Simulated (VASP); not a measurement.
# N on Ru(0001): which site?, part 3 of 6

Aim: adsorption energies of N on the high-symmetry sites of Ru(0001), at a coverage of 1/4.

VASP 6.6.1, plane waves and PAW; the level of theory is named at each step.

So far. Step 3 (The bulk reference, job self-consistent run, k-mesh …): The run ends at a pressure of 0.07 GPa. Step 4 (Relaxing the slab): The run ended after 10 ionic steps, 0.273 eV below its first step, once the forces on the free atoms met EDIFFG = -0.03.

## 5. Vacuum level and density of states

Level of this step: RPBE; plane waves and PAW (Ru) (VASP).

A static run writes the electrostatic potential without exchange and correlation (LVHAR), which is flat in the vacuum and gives the level to count from. The dipole correction cancels the field that unlike faces would set up across the vacuum.

File INCAR:

```
SYSTEM = Ru
PREC = Normal
ENCUT = 440
EDIFF = 1E-06
NELM = 120
ISMEAR = 1
SIGMA = 0.15
LREAL = Auto
ALGO = Fast
GGA = RP
NBANDS = 60
LASPH = .TRUE.
LORBIT = 11
LWAVE = .FALSE.
LCHARG = .FALSE.
KPAR = 4
IDIPOL = 3
LDIPOL = .TRUE.
DIPOL = 0.5 0.5 0.496
LVHAR = .TRUE.
LVACPOTAV = .TRUE.
NEDOS = 1500
```

File POSCAR:

```
Ru
1.0
    5.4587389580      0.0000000000      0.0000000000
    2.7293694790      4.7274066103      0.0000000000
    0.0000000000      0.0000000000     19.2935003939
Ru
12
Selective dynamics
Direct
    0.0000000000      0.0000000000      0.3887319500  F F F
    0.5000000000      0.0000000000      0.3887319500  F F F
    0.0000000000      0.5000000000      0.3887319500  F F F
    0.5000000000      0.5000000000      0.3887319500  F F F
    0.8333333300      0.3333333300      0.4962060126  T T T
    0.3333333300      0.3333333300      0.4962060126  T T T
    0.8333333300      0.8333333300      0.4962060126  T T T
    0.3333333300      0.8333333300      0.4962060126  T T T
    0.0000000000      0.0000000000      0.6035958355  T T T
    0.5000000000      0.0000000000      0.6035958355  T T T
    0.0000000000      0.5000000000      0.6035958355  T T T
    0.5000000000      0.5000000000      0.6035958355  T T T
```

File KPOINTS:

```
Automatic mesh
0
Gamma
6 6 1
0 0 0
```

Potentials, in the order of the species: Ru (PBE family, release 64).

Started as:

```sh
$ mpirun -np 4 vasp_std
```

Output:

```text
[... set-up lines as in an earlier step ...]
 entering main loop
       N       E                     dE             d eps       ncg     rms          rms(c)
DAV:   1     0.550085604729E+03    0.55009E+03   -0.36858E+04   840   0.116E+03
DAV:   2    -0.534432807687E+02   -0.60353E+03   -0.56000E+03   944   0.262E+02
DAV:   3    -0.100721835374E+03   -0.47279E+02   -0.44780E+02  1252   0.635E+01
DAV:   4    -0.103279016833E+03   -0.25572E+01   -0.24858E+01  1136   0.143E+01
DAV:   5    -0.103412566958E+03   -0.13355E+00   -0.13173E+00  1360   0.323E+00    0.353E+01
RMM:   6    -0.971617207021E+02    0.62508E+01   -0.16014E+01   849   0.169E+01    0.128E+01
RMM:   7    -0.100655031458E+03   -0.34933E+01   -0.23417E+01   982   0.151E+01    0.165E+01
RMM:   8    -0.958006193798E+02    0.48544E+01   -0.98388E+00   886   0.102E+01    0.174E+00
RMM:   9    -0.961181971485E+02   -0.31758E+00   -0.26726E+00  1153   0.356E+00    0.289E+00
RMM:  10    -0.959977650204E+02    0.12043E+00   -0.39298E-01  1120   0.164E+00    0.138E+00
RMM:  11    -0.959531631318E+02    0.44602E-01   -0.14770E-01   983   0.118E+00    0.791E-01
RMM:  12    -0.959505100280E+02    0.26531E-02   -0.10621E-01  1022   0.100E+00    0.712E-01
RMM:  13    -0.959379897178E+02    0.12520E-01   -0.21830E-02  1078   0.431E-01    0.426E-01
RMM:  14    -0.959312811070E+02    0.67086E-02   -0.21801E-02  1059   0.327E-01    0.140E-01
RMM:  15    -0.959292278458E+02    0.20533E-02   -0.98074E-03  1156   0.219E-01    0.685E-02
RMM:  16    -0.959277360568E+02    0.14918E-02   -0.26092E-03  1241   0.103E-01    0.567E-02
RMM:  17    -0.959276943332E+02    0.41724E-04   -0.52551E-04  1186   0.459E-02    0.438E-02
RMM:  18    -0.959277385016E+02   -0.44168E-04   -0.39606E-04  1014   0.516E-02    0.111E-02
RMM:  19    -0.959278511094E+02   -0.11261E-03   -0.13845E-04  1148   0.265E-02    0.122E-02
RMM:  20    -0.959279109381E+02   -0.59829E-04   -0.30205E-05  1025   0.111E-02    0.766E-03
RMM:  21    -0.959280102730E+02   -0.99335E-04   -0.12854E-05   836   0.696E-03    0.369E-03
RMM:  22    -0.959281161467E+02   -0.10587E-03   -0.99593E-06   714   0.553E-03    0.174E-03
RMM:  23    -0.959281445811E+02   -0.28434E-04   -0.63919E-06   748   0.492E-03    0.233E-03
RMM:  24    -0.959281526675E+02   -0.80863E-05   -0.12530E-06   608   0.263E-03    0.124E-03
RMM:  25    -0.959281535232E+02   -0.85572E-06   -0.40934E-07   471   0.159E-03
 -----------------------------------------------------------------------------
|                                                                             |
|           W    W    AA    RRRRR   N    N  II  N    N   GGGG   !!!           |
|           W    W   A  A   R    R  NN   N  II  NN   N  G    G  !!!           |
|           W    W  A    A  R    R  N N  N  II  N N  N  G       !!!           |
|           W WW W  AAAAAA  RRRRR   N  N N  II  N  N N  G  GGG   !            |
|           WW  WW  A    A  R   R   N   NN  II  N   NN  G    G                |
|           W    W  A    A  R    R  N    N  II  N    N   GGGG   !!!           |
|                                                                             |
|     Did not find any points to average over, which means that no vacuum     |
|     field-free region was found. Please increase the size of  your cell     |
|     in the dimension of the dipole correction to obtain accurate            |
|     workfunction values.                                                    |
|                                                                             |
 -----------------------------------------------------------------------------

   1 F= -.95928154E+02 E0= -.95934520E+02  d E =0.191006E-01
```

The job ended after 50 s (4 MPI ranks of AMD EPYC 7R43, shared host; peak memory 1.2 GiB; 3.2 min of CPU time).

OUTCAR, selected parts (step 5):

```text
   NELECT =      96.0000    total number of electrons

 dipolmoment           0.000000      0.000000     -0.000174 electrons x Angstroem

 E-fermi :   1.0544

 k-point     1 :       0.0000    0.0000    0.0000
  band No.  band energies     occupation
    ...
     40       0.2499      2.00000
     41       0.6783      2.00224
     42       0.8254      2.05291
     43       0.8254      2.05291
     44       0.8254      2.05291
     45       1.4231     -0.00279
     46       1.4231     -0.00279
     47       1.4231     -0.00279
     48       1.5132     -0.00013
     49       1.5132     -0.00013
    ...

  Total      -11.1691698    -11.1691698     -0.2140164     -0.0000000      0.0000000      0.0000000
  in kB      -35.9422419    -35.9422419     -0.6887019     -0.0000000      0.0000000      0.0000000
  external PRESSURE =     -24.1910619 kB  Pullay stress =       0.0000000 kB

 POSITION                                       TOTAL-FORCE (eV/Angst)
 -----------------------------------------------------------------------------------
      0.00000      0.00000      7.50000         0.000000      0.000000     -0.001107
      2.72937      0.00000      7.50000        -0.000000     -0.000000     -0.001107
      1.36468      2.36370      7.50000        -0.000000     -0.000000     -0.001107
      4.09405      2.36370      7.50000        -0.000000     -0.000000     -0.001107
      5.45874      1.57580      9.57355        -0.000000      0.000000      0.004203
      2.72937      1.57580      9.57355         0.000000     -0.000000      0.004203
      6.82342      3.93951      9.57355         0.000000      0.000000      0.004203
      4.09405      3.93951      9.57355         0.000000     -0.000000      0.004203
      0.00000      0.00000     11.64548        -0.000000     -0.000000     -0.003096
      2.72937      0.00000     11.64548        -0.000000     -0.000000     -0.003096
      1.36468      2.36370     11.64548        -0.000000      0.000000     -0.003096
      4.09405      2.36370     11.64548        -0.000000     -0.000000     -0.003096
 -----------------------------------------------------------------------------------
    total drift:                                0.000005      0.000003     -0.089022

  FREE ENERGIE OF THE ION-ELECTRON SYSTEM (eV)
  ---------------------------------------------------
  free  energy   TOTEN  =       -95.9281535232 eV

  energy  without entropy=      -95.9472540788  energy(sigma->0) =      -95.93452038

 vacuum level on the upper side and lower side of the slab         5.822         5.823

[... 7 parts as in an earlier step ...]

[... 10 further parts left out ...]
```

Numbers from this step:

```
electronic steps                           : 25
dipole moment                              : 0, 0, -1.74e-4 e·Å
vacuum levels                              : 5.822, 5.823 eV
work functions of the upper and lower face : 4.768, 4.769 eV
```

Zero at the Fermi level. The planar average of the electrostatic potential by height:

| height (Å) | planar average of the electrostatic potential (eV) |
| --- | --- |
| 0 | 4.77 |
| 2 | 4.77 |
| 4 | 4.76 |
| 6 | 3.33 |
| 8 | -13.9 |
| 10 | -16.3 |
| 12 | -17.1 |
| 14 | 4.59 |
| 16 | 4.77 |
| 18 | 4.77 |

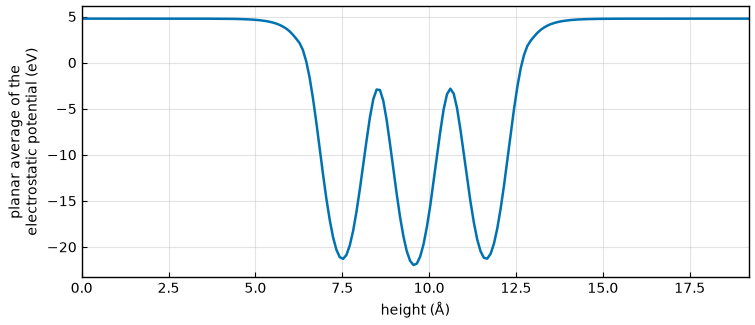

Planar average of the electrostatic potential, plotted against height.

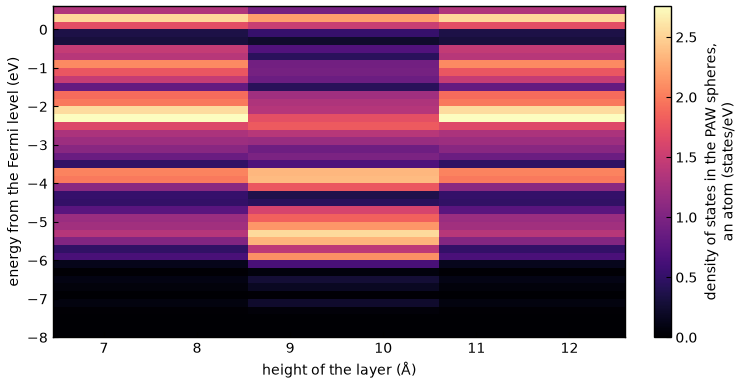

Density of states in the PAW spheres, an atom over height of the layer and energy from the Fermi level.

The map of layer states is cut here 0.5 eV above the Fermi level, so it leaves out the states above that.

The vacuum level lies 4.77 eV above the Fermi level at the upper face; both faces agree, as the slab has next to no dipole.

The program found no field-free point at its default tolerance, but its printed level agrees with the flat part of the planar average.

On this mesh the fine structure of the density of states is sampling noise, and high empty states may be cut by the number of bands.

## 6. Relaxing the adsorbate, site ontop

This step: RPBE, no spin polarisation; plane waves and PAW (Ru, N) (VASP 6.6.1).

System of this step: Ru12N (Ru(0001)). The cell holds 13 atoms: 12 Ru and 1 N. Cell: a = 5.459 Å, b = 5.459 Å, c = 19.294 Å, α = 90.0°, β = 90.0°, γ = 60.0°. It derives from Ru. N over the ontop site of Ru(0001). Vacuum lies along c.

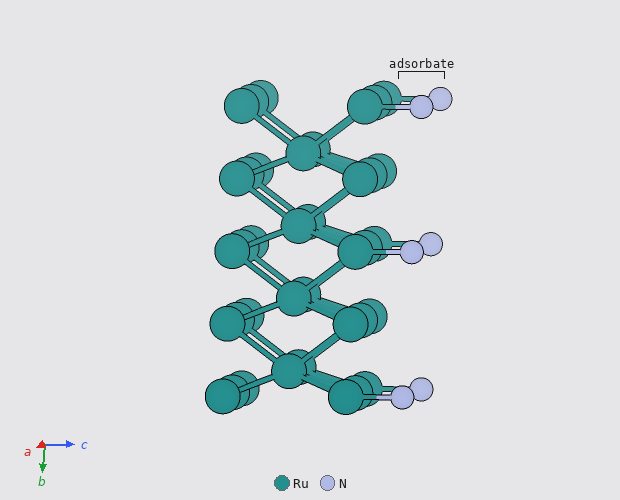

The cell of this step (ruthenium teal, nitrogen light blue). Bonds to atoms that aren't drawn are left out. 1×2×1 cells are drawn. Some periodic images of atoms are drawn too.

The adsorbate starts over a high-symmetry site, and it relaxes with the upper layers within that symmetry.

File INCAR:

```
SYSTEM = Ru12N
PREC = Normal
ENCUT = 440
EDIFF = 1E-05
NELM = 120
ISMEAR = 1
SIGMA = 0.15
LREAL = Auto
ALGO = Fast
GGA = RP
NBANDS = 63
LASPH = .TRUE.
LORBIT = 11
LWAVE = .FALSE.
LCHARG = .FALSE.
KPAR = 4
IBRION = 2
NSW = 50
ISIF = 2
EDIFFG = -0.03
POTIM = 0.4
MAXMIX = 40
IDIPOL = 3
LDIPOL = .TRUE.
DIPOL = 0.5 0.5 0.512
```

File POSCAR:

```
Ru12N
1.0
    5.4587389580      0.0000000000      0.0000000000
    2.7293694790      4.7274066103      0.0000000000
    0.0000000000      0.0000000000     19.2935003939
Ru N
12 1
Selective dynamics
Direct
    0.0000000000      0.0000000000      0.3887319500  F F F
    0.5000000000      0.0000000000      0.3887319500  F F F
    0.0000000000      0.5000000000      0.3887319500  F F F
    0.5000000000      0.5000000000      0.3887319500  F F F
    0.8333333300      0.3333333300      0.4962060100  T T T
    0.3333333300      0.3333333300      0.4962060100  T T T
    0.8333333300      0.8333333300      0.4962060100  T T T
    0.3333333300      0.8333333300      0.4962060100  T T T
    0.0000000000      0.0000000000      0.6035958400  T T T
    0.5000000000      0.0000000000      0.6035958400  T T T
    0.0000000000      0.5000000000      0.6035958400  T T T
    0.5000000000      0.5000000000      0.6035958400  T T T
    0.0000000000      0.0000000000      0.7020746000  T T T
```

KPOINTS is that of step 5.

PAW data sets: Ru and N (PBE family, release 64).

Started as:

```sh
$ mpirun -np 4 vasp_std
```

Output:

```text
[banner, memory and clock lines left out]
running    4 mpi-ranks, on    1 nodes
[...]
[... a notice as in an earlier step ...]

 LDA part: xc-table for (Slater+PW92), standard interpolation
 POSCAR, INCAR and KPOINTS ok, starting setup
[...]
entering main loop
       N       E                     dE             d eps       ncg     rms          rms(c)
DAV:   1     0.593706974855E+03    0.59371E+03   -0.39120E+04   882   0.117E+03
DAV:   2    -0.508106490723E+02   -0.64452E+03   -0.60735E+03   977   0.267E+02
DAV:   3    -0.107641074650E+03   -0.56830E+02   -0.53762E+02  1390   0.672E+01
DAV:   4    -0.111133887081E+03   -0.34928E+01   -0.33734E+01  1204   0.157E+01
[...]
RMM:  28    -0.102050737693E+03   -0.11962E-04   -0.28186E-06   424   0.501E-03    0.261E-03
RMM:  29    -0.102050750390E+03   -0.12698E-04   -0.13742E-06   357   0.403E-03    0.110E-03
RMM:  30    -0.102050756303E+03   -0.59129E-05   -0.61644E-07   286   0.333E-03
   1 F= -.10205076E+03 E0= -.10204455E+03  d E =-.102051E+03
[... from here on, the cycles between the ionic steps are left out ...]
   2 F= -.10232585E+03 E0= -.10232439E+03  d E =-.275096E+00
   5 F= -.10269775E+03 E0= -.10269413E+03  d E =-.646989E+00
   9 F= -.10281369E+03 E0= -.10281094E+03  d E =-.337977E-01
  13 F= -.10284106E+03 E0= -.10283731E+03  d E =-.558041E-02
  17 F= -.10285859E+03 E0= -.10285569E+03  d E =-.220408E-02
  21 F= -.10287515E+03 E0= -.10287147E+03  d E =-.581114E-02
  25 F= -.10287705E+03 E0= -.10287334E+03  d E =-.276944E-03
  29 F= -.10287748E+03 E0= -.10287378E+03  d E =-.356569E-03
  33 F= -.10287796E+03 E0= -.10287426E+03  d E =-.844226E-03
  37 F= -.10287801E+03 E0= -.10287425E+03  d E =-.413830E-04
  41 F= -.10287810E+03 E0= -.10287436E+03  d E =-.134192E-03
  45 F= -.10287836E+03 E0= -.10287453E+03  d E =-.862145E-04
  49 F= -.10287846E+03 E0= -.10287459E+03  d E =-.187383E-04
  50 F= -.10287844E+03 E0= -.10287454E+03  d E =0.106184E-04
[...]
opt :   0.3102  next Energy=  -102.878468 (dE=-0.224E-04)
```

The job ended after 15 min (4 MPI ranks; peak memory 1.5 GiB).

From OUTCAR (step 6):

```text
 dipolmoment           0.000000      0.000000      0.108037 electrons x Angstroem

 k-point     1 :       0.0000    0.0000    0.0000
  band No.  band energies     occupation
    ...
     42       0.2315      2.00000
     43       0.3470      2.00000
     44       0.3471      2.00000
     45       0.7197      2.04732
     46       0.9202      1.41016
     47       1.1021     -0.04143
     48       1.1021     -0.04145
     49       1.2455     -0.02065
     50       1.2455     -0.02065
     51       1.8534     -0.00000
    ...

  Total       -9.9097568     -9.9097568     -0.0523684     -0.0000000     -0.0000000     -0.0000000
  in kB      -31.8894674    -31.8894674     -0.1685209     -0.0000000     -0.0000000     -0.0000000
  external PRESSURE =     -21.3158186 kB  Pullay stress =       0.0000000 kB

 POSITION                                       TOTAL-FORCE (eV/Angst)
 -----------------------------------------------------------------------------------
      0.00000      0.00000      7.50000         0.000000      0.000000      0.085921
      2.72937      0.00000      7.50000         0.000000     -0.050482     -0.028498
      1.36468      2.36370      7.50000        -0.043719      0.025241     -0.028498
      4.09405      2.36370      7.50000         0.043719      0.025241     -0.028498
      5.45874      1.55405      9.55340         0.000000     -0.000390     -0.000017
      2.72937      1.57580      9.54963         0.000000      0.000000     -0.014534
      6.84226      3.95038      9.55340         0.000337      0.000195     -0.000017
      4.07522      3.95038      9.55340        -0.000337      0.000195     -0.000017
      2.72937      4.72741     12.08582         0.000000      0.000000     -0.064225
      2.72937      0.03797     11.62709         0.000000      0.002998      0.019754
      1.39757      2.34472     11.62709         0.002597     -0.001499      0.019754
      4.06117      2.34472     11.62709        -0.002597     -0.001499      0.019754
      2.72937      4.72741     13.73725         0.000000      0.000000      0.019123
 -----------------------------------------------------------------------------------
    total drift:                                0.000173      0.000100     -0.087520

  FREE ENERGIE OF THE ION-ELECTRON SYSTEM (eV)
  ---------------------------------------------------
  free  energy   TOTEN  =      -102.8784351274 eV

  energy  without entropy=     -102.8667591305  energy(sigma->0) =     -102.87454313

 vacuum level on the upper side and lower side of the slab         6.170         5.417

[... 6 parts as in an earlier step ...]

[... 13 further parts left out ...]
[key lines of the parts left out:]
E-fermi :   0.9578
```

Relaxation path (22 of 50):

| step | energy less that of the first step (eV) | largest force (eV/Å) |
| --- | --- | --- |
| 1 | 0.0000 | 4.9198 |
| 3 | -0.6465 | 0.7055 |
| 6 | -0.6793 | 0.6878 |
| 8 | -0.7571 | 0.7452 |
| 10 | -0.7743 | 0.9022 |
| 13 | -0.7903 | 0.2828 |
| 15 | -0.8042 | 0.3049 |
| 17 | -0.8078 | 0.3323 |
| 20 | -0.8233 | 0.0881 |
| 22 | -0.8255 | 0.0811 |
| 24 | -0.8260 | 0.0992 |
| 27 | -0.8268 | 0.0944 |
| 29 | -0.8267 | 0.1452 |
| 31 | -0.8272 | 0.1068 |
| 34 | -0.8272 | 0.0994 |
| 36 | -0.8273 | 0.0911 |
| 38 | -0.8273 | 0.0990 |
| 41 | -0.8273 | 0.0989 |
| 43 | -0.8275 | 0.0874 |
| 45 | -0.8276 | 0.0750 |
| 48 | -0.8277 | 0.0422 |
| 50 | -0.8277 | 0.0642 |

The atoms that moved most (Å):

| atom | dx | dy | dz | length |
| --- | --- | --- | --- | --- |
| Ru9 | 0.000 | 0.000 | 0.440 | 0.440 |
| N13 | 0.000 | 0.000 | 0.192 | 0.192 |
| Ru11 | 0.033 | -0.019 | -0.018 | 0.042 |
| Ru12 | -0.033 | -0.019 | -0.018 | 0.042 |
| Ru10 | 0.000 | 0.038 | -0.018 | 0.042 |
| Ru5 | 0.000 | -0.022 | -0.020 | 0.030 |
| Ru8 | -0.019 | 0.011 | -0.020 | 0.030 |
| Ru7 | 0.019 | 0.011 | -0.020 | 0.030 |

The relaxed structure:

```xyz
13
Lattice="5.4587 0.0000 0.0000 2.7294 4.7274 0.0000 0.0000 0.0000 19.2935" Properties=species:S:1:pos:R:3
Ru    0.0000    0.0000    7.5000
Ru    2.7294    0.0000    7.5000
Ru    1.3647    2.3637    7.5000
Ru    4.0941    2.3637    7.5000
Ru    5.4587    1.5541    9.5534
Ru    2.7294    1.5758    9.5496
Ru    6.8423    3.9504    9.5534
Ru    4.0752    3.9504    9.5534
Ru    0.0000    0.0000   12.0858
Ru    2.7294    0.0380   11.6271
Ru    1.3976    2.3447   11.6271
Ru    4.0612    2.3447   11.6271
N     0.0000    0.0000   13.7372
```

The run used up its steps with a largest force of 0.06 eV/Å at its last finished step, so it is continued.

(Part 3 of 6 ends here.)

[Lines on the potential files, build, host, timing and source positions are cut from VASP's logs without a mark.]

[Logs are printed without paths, hosts, clocks, repeated set-up lines and the standing remarks that a program may print on its own settings, such as how far it seeks lower states.]

[Hosts, paths, dates, database ids (printed as entryN), source tags and the programs' standing remarks are cut or masked in the printed files.]

[Runs that stopped without an error message from VASP are left out.]

[In band tables of VASP the shares of atoms and orbitals are scaled to a sum of 1 inside the atoms' spheres.]
